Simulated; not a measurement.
Single-point calculation of AlIn₃As₄

System: AlIn₃As₄ (8 atoms in the cell).
Method: DFT, PBE, plane waves, PAW.

The structure was made by a generator, so it may or may not be a known phase.

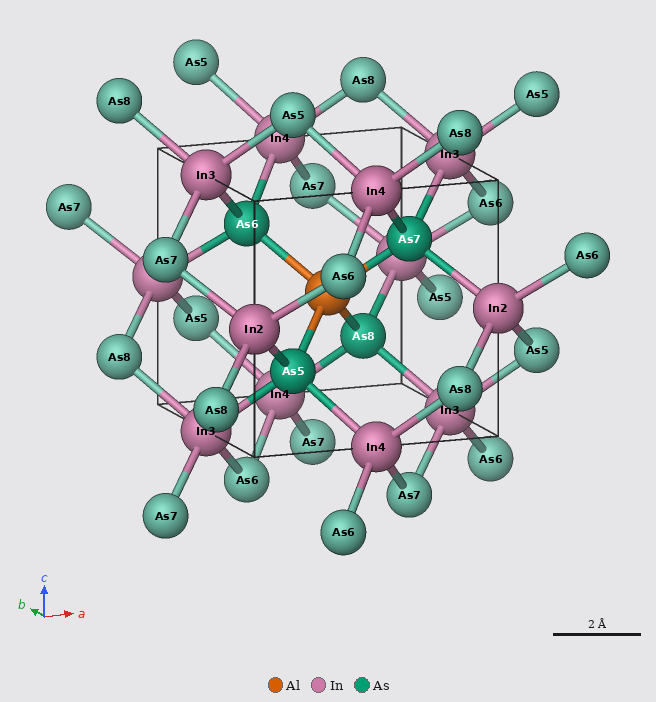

Figure 1. The structure (ball-and-stick view of the cell of the calculation, seen slightly off an axis; neighbours outside the cell are drawn fainter; atoms are numbered from 1 in the order of the input). An atom can appear more than once, as a periodic image.

## Outcome

```json
{"quantity": "outcome", "value": "refused by the program"}
{"quantity": "space group (tolerance 0.01 Å)", "value": "P-43m (215)"}
{"quantity": "hardware", "value": "4 threads of Arm Neoverse V1, 24 GiB of memory available, shared host"}
```

This input holds a deliberate fault: a keyword of another program (`scf.NELM`). The program refused the input: “YAML parse error: error: line 23 column 3: unknown field `NELM`, expected one of max_iter, algorithm, n_extra_bands, self_checks, convergence, lower_state_search, omitted_lower_state_checks, lower_solution_reach, mixing, occupations, eigensolver, initial_density, exx --> <input>:23:3 | 21 | scf: 22 | occupations: { …”

## Input file
```yaml
crystal:
  lattice:
    - [6.0664218934, 0.0, 0.0]
    - [0.0, 6.0664218934, 0.0]
    - [0.0, 0.0, 6.0664218934]
  atoms:
    - { symbol: Al, position: [0.5, 0.5, 0.5] }
    - { symbol: In, position: [0.0, 0.0, 0.5] }
    - { symbol: In, position: [0.0, 0.5, 0.0] }
    - { symbol: In, position: [0.5, 0.0, 0.0] }
    - { symbol: As, position: [0.2611017243, 0.2611017243, 0.2611017243] }
    - { symbol: As, position: [0.2611017243, 0.7388982757, 0.7388982757] }
    - { symbol: As, position: [0.7388982757, 0.2611017243, 0.7388982757] }
    - { symbol: As, position: [0.7388982757, 0.7388982757, 0.2611017243] }
basis:
  ecutwfc: 420
kpoints:
  mp_grid: { grid: [6, 6, 6] }
hamiltonian:
  xc: pbe
scf:
  occupations: { method: fermi_dirac, width: 0.15 }
  NELM: 60
  max_iter: 100
output:
  forces: true
  eigenvalues: true
  stress: true
```

Launched with:
```bash
dft run input.yaml --threads 4 --pin off --max-ram 8192MiB --backend cpu --events-out ev --progress --plain --runs-dir out
```

## Log
```
Error: YAML parse error: error: line 23 column 3: unknown field `NELM`, expected one of max_iter, algorithm, n_extra_bands, self_checks, convergence, lower_state_search, omitted_lower_state_checks, lower_solution_reach, mixing, occupations, eigensolver, initial_density, exx
  --> <input>:23:3
   |
21 | scf:
22 |   occupations: { method: fermi_dirac, width: 0.15 }
23 |   NELM: 60
   |   ^ unknown field `NELM`, expected one of max_iter, algorithm, n_extra_bands, self_checks, convergence, lower_state_search, omitted_lower_state_checks, lower_solution_reach, mixing, occupations, eigensolver, initial_density, exx
24 |   max_iter: 100
25 | output:
   |
```

Time and hardware: the run behind this (8 atoms in its input) lasted 0.02 s of wall time on 4 threads of Arm Neoverse V1. The machine was shared, so the time is rough. The program was a development build.
